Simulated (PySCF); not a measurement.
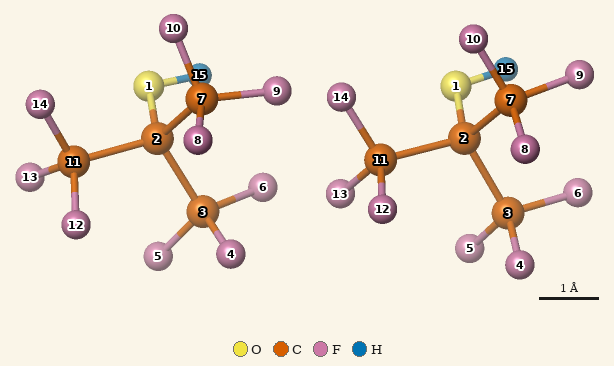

Two geometries of C4HF9O, drawn at one scale. One is the start of a relaxation, the other its converged end. A ball-and-stick model, seen from a free direction.

Level of theory: PBE0-D3(BJ)/def2-SVP geometry optimisation, gas phase (PySCF). 

Which geometry has the lower energy?

The left one is the relaxed one. The start comes from GFN2-xTB. Over 18 geometry steps the energy falls by 1.54 kcal/mol. The largest force component goes from 0.55 to 0.021 eV/Å. The atom that moves furthest after the best rigid fit is F8 (0.41 Å). By element the largest moves are F 0.41 Å, H 0.11 Å, C 0.05 Å, O 0.02 Å. Among the contacts that change: C11–F13 1.326 → 1.320 Å, O1–H15 0.971 → 0.966 Å. Among the angles between lasting bonds that change: C2–O1–H15 112.3° → 108.7°.

Cost: the PBE0-D3(BJ)/def2-SVP geometry optimisation behind this (15 atoms in its input) took 12 min of wall time on one thread (processor not recorded).
